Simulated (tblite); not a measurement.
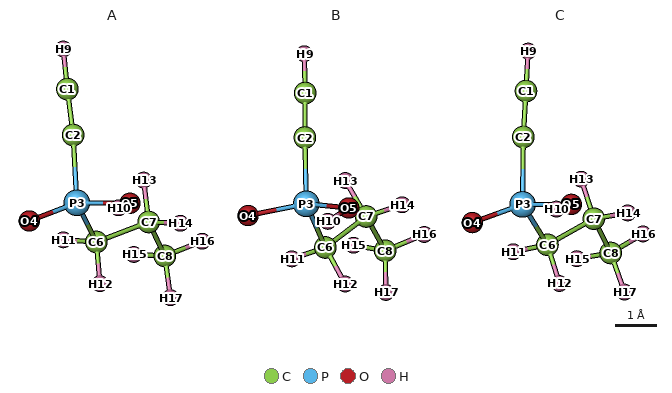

3 geometries from one relaxation of C5H9O2P, in shuffled order. Style: ball-and-stick. Shown from a free direction.

The calculation used GFN2-xTB geometry optimisation, gas phase in tblite 0.8.0. 

Order the frames from highest to lowest energy.

B, C, A. They are steps 0, 35, 119, at +18.5 kcal/mol, +0.65 kcal/mol relative to the last. The energy falls by 18.5 kcal/mol in 119 geometry steps. The atom that moves furthest after the best rigid fit is H10 (0.59 Å). Largest moves by element: H 0.59 Å, O 0.46 Å, C 0.41 Å, P 0.15 Å. Some distances before and after: P3–O5 1.677 → 1.613 Å, P3–O4 1.530 → 1.466 Å, O5–H10 1.012 → 0.959 Å, C8–H15 1.132 → 1.088 Å. Among the angles between lasting bonds that change: C2–P3–O4 105.1° → 114.4°, O5–P3–C6 112.4° → 103.8°, C2–P3–O5 111.7° → 103.5°. Groups turn about P3–C6 by about 30°, C7–C8 by about 25°. The run took 0.62 s on 1 thread of Arm Neoverse V2, with other jobs on the host.
